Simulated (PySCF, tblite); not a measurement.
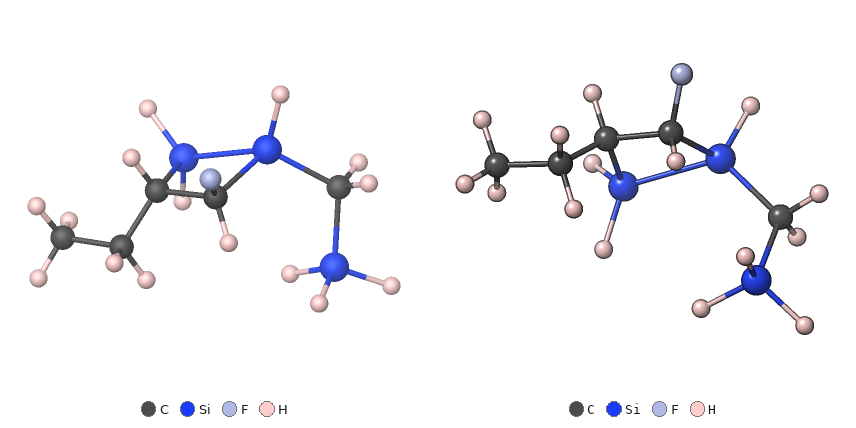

The same structure drawn twice, from different directions.

The computed structure is the end point of a GFN2-xTB optimisation. A GFN2-xTB frequency run at this geometry shows a minimum.

What does the picture show?

It has 24 atoms: 5 carbon, 15 hydrogen, 1 fluorine and 3 silicon (C5H15FSi3). Its SMILES string is `CC[C@@H]1[SiH2][Si@H](C[SiH3])[C@H]1F`. Independent rings (smallest set): 1 of 4 members. Among its groups: C–F bond, Si–H bond. The point group is C1. Coordination, clear cases only: 5 C tetrahedral; 1 Si tetrahedral.

The parts below concern this one geometry. Atoms keep their numbers from picture to picture.

**Geometry**

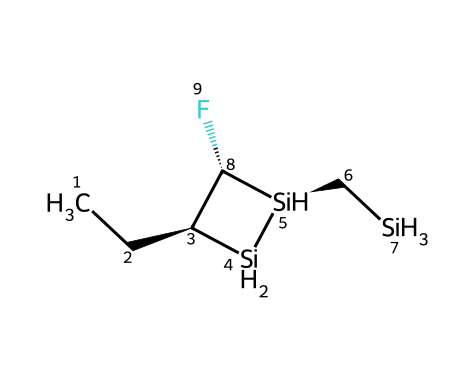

Skeletal drawing with numbered atoms; wedges and dashes mark any stereocentres. The configuration is that of a computed structure (GFN2-xTB).

> Give the R/S and E/Z labels.

C3: S; Si5: S; C8: R.

**Electronic properties**

A GFN2-xTB frequency run at this geometry shows a minimum. Method: PBE0/pcSseg-1, gas phase (PySCF 2.14.0).

> Estimate the dipole moment.

1.66 D.

> What is the HOMO energy (Kohn–Sham orbital)?

−7.49 eV.

> What is the HOMO–LUMO gap?

7.09 eV.

**Bond orders**

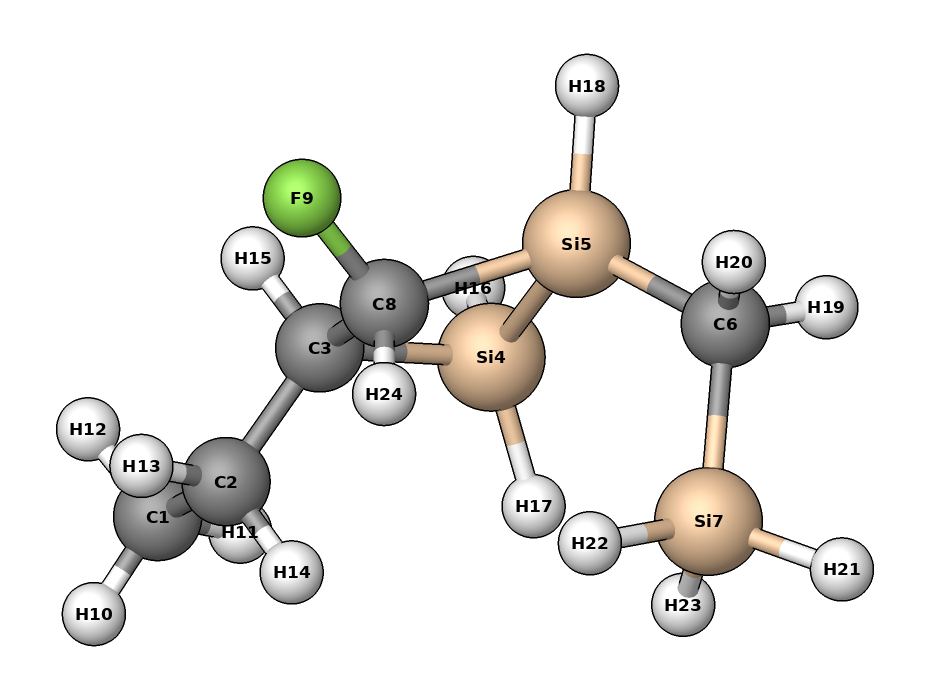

Every bond is drawn as one stick. A GFN2-xTB frequency run at this geometry shows a minimum. Level of theory: PBE0/pcSseg-1 (PySCF 2.14.0).

List the Mayer bond orders of C1–C2, C2–C3, C3–Si4, C3–C8, Si4–Si5, Si5–C6, Si5–C8, C6–Si7, C8–F9 (bonds between heavy atoms, one of each equivalent set).

```tsv
bond	Mayer order	length (Å)
C1–C2	1.06	1.523
C2–C3	1.01	1.523
C3–Si4	0.87	1.932
C3–C8	0.98	1.542
Si4–Si5	0.93	2.329
Si5–C6	0.90	1.906
Si5–C8	0.86	1.946
C6–Si7	0.92	1.902
C8–F9	0.83	1.391
```

**Ring current**

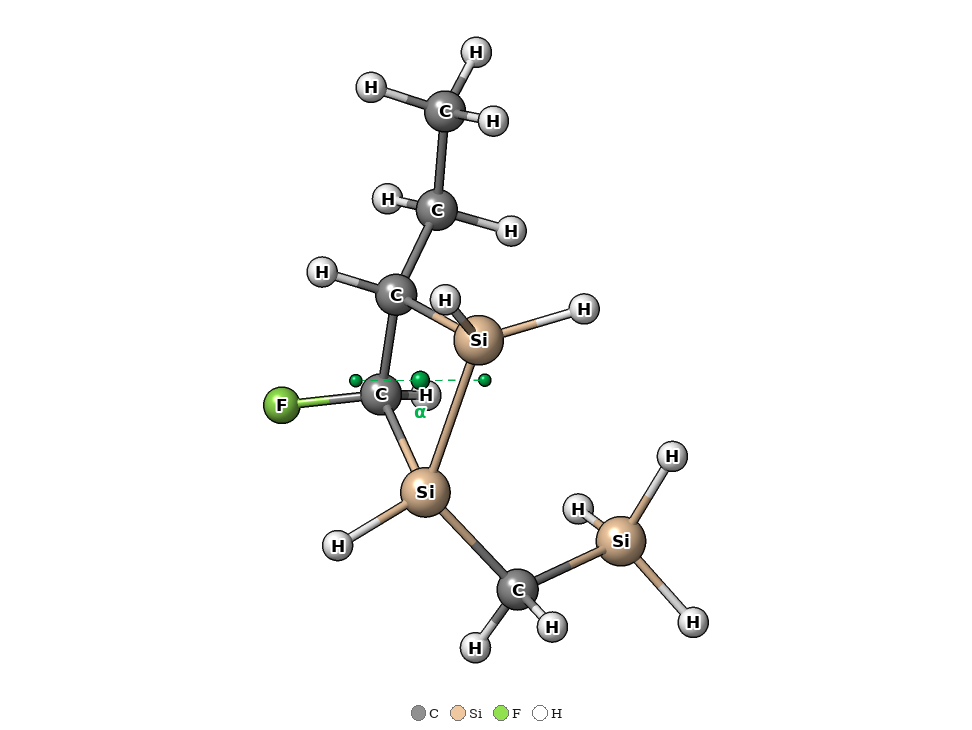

The small points mark where nucleus-independent chemical shifts (NICS) were computed: at the centre of each lettered ring and 1 Å above and below it. A GFN2-xTB frequency run at this geometry shows a minimum. Properties computed with GIAO PBE0/pcSseg-1 NMR shielding, non-relativistic, gas phase (PySCF 2.14.0).

Give NICS(0), NICS(1) and the out-of-plane component NICS(1)zz for each ring (means of the two sides).

| ring | members | NICS(0) | NICS(1) | NICS(1)zz |
| --- | --- | --- | --- | --- |
| α | C2Si2 | −1.2 | −2.0 | 4.1 |

Values in ppm.

**NMR shielding**

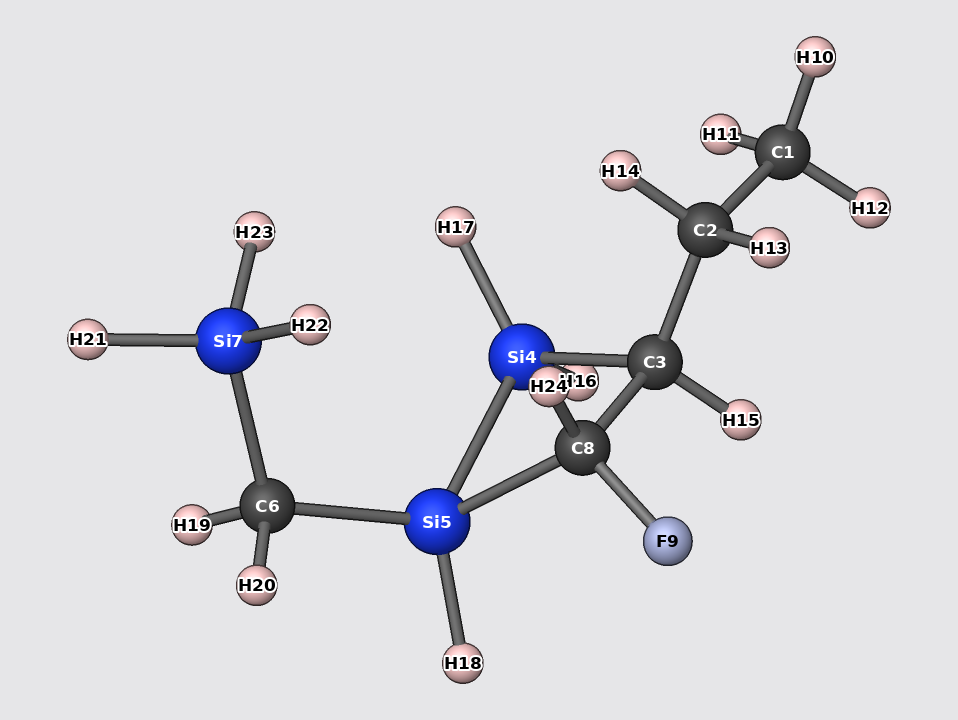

The questions are on isotropic NMR shieldings of the Si atoms. A GFN2-xTB frequency run at this geometry shows a minimum. Properties computed with GIAO PBE0/pcSseg-1 NMR shielding, non-relativistic, gas phase (PySCF 2.14.0).

Give the isotropic NMR shieldings of the Si atoms atom by atom.

```
atom  σ (ppm)
 Si4    424.9
 Si5    370.2
 Si7    424.5
```

The geometry is semi-empirical. Around Si such bond lengths and angles can be off by a tenth of an ångström or more and by several degrees, and values that hang on the shape move with them.

Wall-clock with 24 atoms in the input: PBE0/pcSseg-1 NMR shielding in PySCF, 2.4 min, on one thread of Arm Neoverse N1. The hosts were shared with other jobs, which can slow a run.
